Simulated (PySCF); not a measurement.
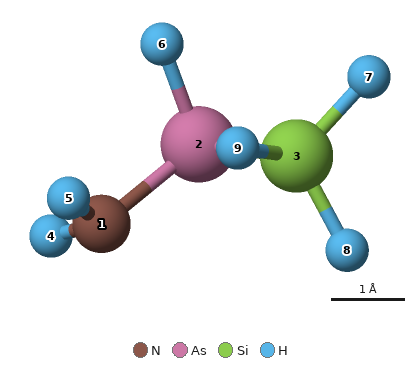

*The input geometry (ball-and-stick view, seen at a tilt; atoms are numbered from 1 in the order of the input).*

Bond lengths as drawn: As–H 1.54 Å, As–N 1.86 Å, As–Si 2.36 Å, H–N 1.01 Å and H–Si 1.48 to 1.49 Å.

# Single-point calculation, with input and output: SiAsNH$_{6}$

SiAsNH$_{6}$, SMILES N[AsH][SiH3], computed with B2PLYP/def2-TZVPP, RKS (PySCF 2.14.0).

The geometry was optimised with PBE0-D4/def2-TZVP.

Input (calc.py):
```python
from pyscf import gto, dft, mp

mol = gto.M(
    atom='''
N     -1.091734     0.731438    -1.142325
As     0.743012     0.443144    -0.983289
Si     0.554247    -1.076565     0.818595
H     -1.290510     1.314207    -1.944481
H     -1.517400     1.147855    -0.325159
H      1.153362     1.587282    -0.041870
H      1.882822    -1.214391     1.473631
H      0.120974    -2.399350     0.301303
H     -0.438737    -0.599278     1.820002
''',
    basis='def2-tzvpp',
    verbose=3,
    max_memory=1860,
    charge=0,
)

myscf = dft.RKS(mol, xc='0.53*HF + 0.47*B88, 0.73*LYP')
myscf.conv_tol = 1e-10
myscf.grids.level = 5
myscf.kernel()
if not myscf.converged:
    myscf = myscf.newton().run(myscf.mo_coeff, myscf.mo_occ)

pt = mp.MP2(myscf, frozen=15).run()
e_final = myscf.e_tot + 0.27 * pt.e_corr
print('PT2 part  %.8f' % (0.27 * pt.e_corr))
print('E(%s) = %.9f' % ('B2PLYP', e_final))
```

Launched with:
```bash
OMP_NUM_THREADS=1 python calc.py
```

Output:
```
converged SCF energy = -2583.01141427323
E(RMP2) = -2583.76559592697  E_corr = -0.754181653737751
E(SCS-RMP2) = -2583.75697998643  E_corr = -0.745565713204072
PT2 part  -0.20362905
E(B2PLYP) = -2583.215043320
```

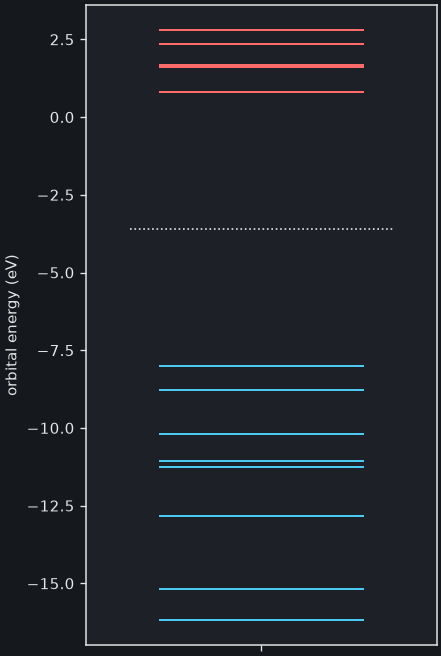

*Orbital energies near the frontier; the dotted line parts filled from empty levels, and levels within 0.02 eV of each other stand side by side.*

Highest filled −8.01 eV, lowest empty 0.80 eV, 8.81 eV apart.

Summary:

```tsv
quantity	value
outcome	converged
total energy	−2583.215043 hartree
SCF energy	−2583.011414 hartree
basis functions	205
HOMO	−8.01 eV
LUMO	0.80 eV
dipole moment	1.28 D
hardware	1 thread of Intel Xeon @ 2.70GHz, 189 GiB of memory available, shared host
wall time	4 min
peak memory	1.7 GiB
```
